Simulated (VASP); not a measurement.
Mg

```
Mg
1.0
    10.08925    0.00000    0.00000
    -5.04462    8.73755    0.00000
     0.00000    0.00000   10.92329
Mg
36
Direct
  0.01005 0.91730 0.81238
  0.98844 0.03827 0.02513
  0.76359 0.51054 0.63233
  0.83005 0.06177 0.73510
  0.91816 0.29649 0.96408
  0.19172 0.53130 0.25739
  0.18616 0.33133 0.48950
  0.15684 0.75002 0.62292
  0.13734 0.71669 0.85810
  0.16961 0.88122 0.09720
  0.21827 0.84716 0.33723
  0.30638 0.08334 0.64021
  0.35422 0.06106 0.89057
  0.54975 0.34170 0.40779
  0.02252 0.00171 0.56307
  0.54884 0.42060 0.80974
  0.15570 0.24896 0.76031
  0.29049 0.43827 0.97053
  0.24368 0.13503 0.30813
  0.38136 0.55033 0.64136
  0.35766 0.75510 0.06710
  0.46352 0.06985 0.16308
  0.49737 0.64750 0.40621
  0.47349 0.83805 0.76243
  0.69292 0.01140 0.12223
  0.89258 0.06295 0.33897
  0.49332 0.94753 0.49231
  0.64044 0.19262 0.70432
  0.86520 0.48965 0.21772
  0.84076 0.69386 0.42745
  0.87004 0.31460 0.53926
  0.83180 0.62742 0.95927
  0.51041 0.39970 0.08437
  0.69307 0.71503 0.19619
  0.70988 0.75240 0.63486
  0.60715 0.71422 0.91549
```

Space group P1; a generated structure, not necessarily the stable one; not relaxed (largest force 1.4 eV/Å).

These are results of VASP, VASP Kohn-Sham DFT of a periodic cell, PBEsol, VASP PAW PBE potentials, recommended, not measurements.

The density is the valence pseudo-density of a PAW calculation; it isn't the true density close to the nuclei.

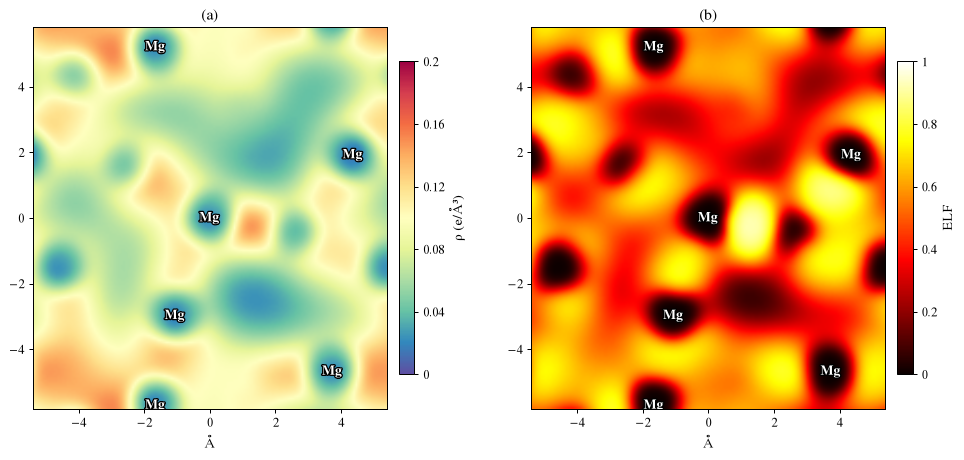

Figure 1. (a) valence pseudo-density; (b) electron localisation function on the (010) plane of the conventional cell.

What do the fields say about this system?

Atoms in the plane: Mg. Atoms just off the plane (Mg, 0.3 Å away) can leave unmarked features too. Mg–Mg (2.81 Å): ρ is about 0.13 e/Å³ halfway; the ELF peaks at about 0.75 between the atoms. Between the atoms the lowest density in this plane is 0.02 e/Å³.

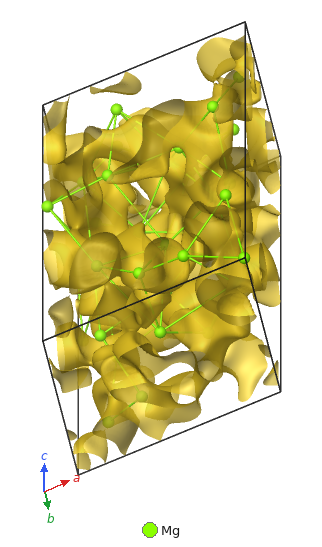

Figure 2. Isosurface of the ELF at 0.6 (yellow), seen at an oblique angle. Core shells and regions of very low density are left out. Sticks mark near contacts.

What do the ELF domains correspond to?

At this value the surface marks out one network that runs through the whole crystal, counted in one cell of 36 atoms. Regions shared between cells count once. There are no localised bonds or lone pairs at this value.


Mg–Mg (2.59 Å): the ELF peaks at about 0.90 between the atoms. Mg–Mg (2.68 Å): the ELF peaks at about 0.85 between the atoms.

Run time: the PBEsol single point behind this (36 atoms in its input) took 2 min on one MPI rank of Intel Xeon 6975P-C (Granite Rapids). The command was `mpirun -np 1 vasp_gam > vasp.out`. The host was shared with other jobs.
